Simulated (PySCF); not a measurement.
# TaOOH: single-point calculation

TaOOH, computed with RKS-based PBE0, Ta def2-TZVP with ECP60, O def2-TZVP, H def2-TZVP; non-relativistic Hamiltonian with a scalar-relativistic core potential; density fitting (PySCF 2.14.0).

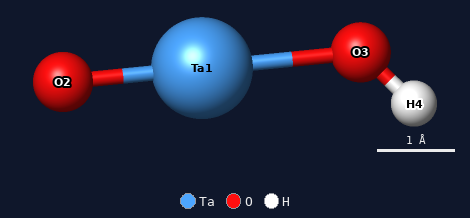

*The structure as given in the input (ball-and-stick view, seen on its broad side; atoms are numbered from 1 in the order of the input). Sticks mark near contacts.*

Bond lengths as drawn: H–O 0.96 Å and O–Ta 1.83 to 2.09 Å.

Input file
```python
from pyscf import gto, scf, dft
mol = gto.M(atom='''
Ta     0.000000     0.000000     0.000000
O      0.000000     0.000000     1.830000
O      0.000000     0.000000    -2.090000
H      0.735400     0.000000    -2.707100''',
    basis={'Ta': 'def2-TZVP', 'O': 'def2-TZVP', 'H': 'def2-TZVP'},
    ecp={'Ta': 'def2-TZVP'},
    charge=0, spin=0)
mf = dft.RKS(mol, xc='PBE0')
mf.grids.atom_grid = (50, 194)
aux = {'Ta': 'def2-universal-JKFIT', 'O': 'def2-universal-JKFIT', 'H': 'def2-universal-JKFIT'}
mf = mf.density_fit(auxbasis=aux)
mf.conv_tol = 1e-08
mf.diis_space = 10
mf.max_cycle = 60
mf.init_guess = 'minao'
mf.verbose = 4
mf.kernel()
```

The script is an equivalent of the set-up of the self-consistent field. The run itself was carried out by a driver, which started from the orbitals of the step before it where there was one and computed the further properties.

Run as:
```bash
OMP_NUM_THREADS=4 python axn.py task.json out
```

Log
```
init E= -188.920437490821
  HOMO = -0.395342542644887  LUMO = -0.369581089421756  gap/eV = 0.70100
cycle= 1 E= -207.65064973849  delta_E= -18.7  |g|= 1.19  |ddm|=  5.9
  HOMO = -0.17616907129548  LUMO = -0.15535791180254  gap/eV = 0.56630
cycle= 2 E= -200.592448327931  delta_E= 7.06  |g|= 4.58  |ddm|= 2.83
  HOMO = -0.169051257033029  LUMO = -0.0574691256721913  gap/eV = 3.03630
cycle= 3 E= -207.774007936981  delta_E= -7.18  |g|= 0.755  |ddm|= 2.83
  HOMO = -0.250619299846925  LUMO = -0.176686518569515  gap/eV = 2.01181
cycle= 4 E= -207.87825833591  delta_E= -0.104  |g|= 0.502  |ddm|=  1.1
  HOMO = -0.266891392481778  LUMO = -0.191025199434965  gap/eV = 2.06442
cycle= 5 E= -207.911645724087  delta_E= -0.0334  |g|= 0.259  |ddm|= 0.37
  HOMO = -0.254795086146586  LUMO = -0.171075892421943  gap/eV = 2.27812
cycle= 6 E= -207.924925210332  delta_E= -0.0133  |g|= 0.0527  |ddm|= 0.176
  HOMO = -0.253542495331946  LUMO = -0.168488502137112  gap/eV = 2.31444
cycle= 7 E= -207.925488923482  delta_E= -0.000564  |g|= 0.0139  |ddm|= 0.0262
  HOMO = -0.253175643333449  LUMO = -0.16791828184006  gap/eV = 2.31997
cycle= 8 E= -207.925524256896  delta_E= -3.53e-05  |g|= 0.00466  |ddm|= 0.00958
  HOMO = -0.253074189134981  LUMO = -0.167761658651081  gap/eV = 2.32147
cycle= 9 E= -207.925528809315  delta_E= -4.55e-06  |g|= 0.00096  |ddm|= 0.00398
  HOMO = -0.253092890934539  LUMO = -0.167781293293214  gap/eV = 2.32145
cycle= 10 E= -207.925529073816  delta_E= -2.65e-07  |g|= 0.000224  |ddm|= 0.00118
  HOMO = -0.253089745405759  LUMO = -0.167777662960128  gap/eV = 2.32146
cycle= 11 E= -207.925529109604  delta_E= -3.58e-08  |g|= 7.87e-05  |ddm|= 0.000711
  HOMO = -0.253089192204168  LUMO = -0.167779543456538  gap/eV = 2.32139
cycle= 12 E= -207.925529119704  delta_E= -1.01e-08  |g|= 1.24e-05  |ddm|= 0.000621
  HOMO = -0.253088121166368  LUMO = -0.167777871689467  gap/eV = 2.32141
cycle= 13 E= -207.92552911986  delta_E= -1.56e-10  |g|= 4.61e-06  |ddm|= 7.39e-05
  HOMO = -0.253087916497726  LUMO = -0.167777518687027  gap/eV = 2.32141
```

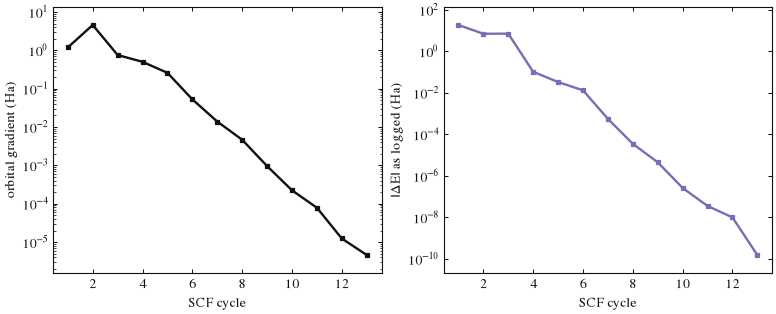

*Convergence of the self-consistent field: orbital gradient and size of the energy change against the SCF cycle.*

The residual comes down, with one marked jump up, by a factor of about 4, at step 2.

```
Extra cycle  E= -207.925529119822  delta_E= 3.8e-11  |g|= 1.49e-05  |ddm|= 1.12e-05
converged SCF energy = -207.925529119822
```

Key numbers

| quantity | value |
| --- | --- |
| outcome | converged |
| SCF energy | −207.925529 hartree |
| hardware | 4 threads of Arm Neoverse V2, 24 GiB of memory available, shared host |
| wall time | 5.3 s (CPU time 16 s) |
| peak memory | 0.48 GiB |
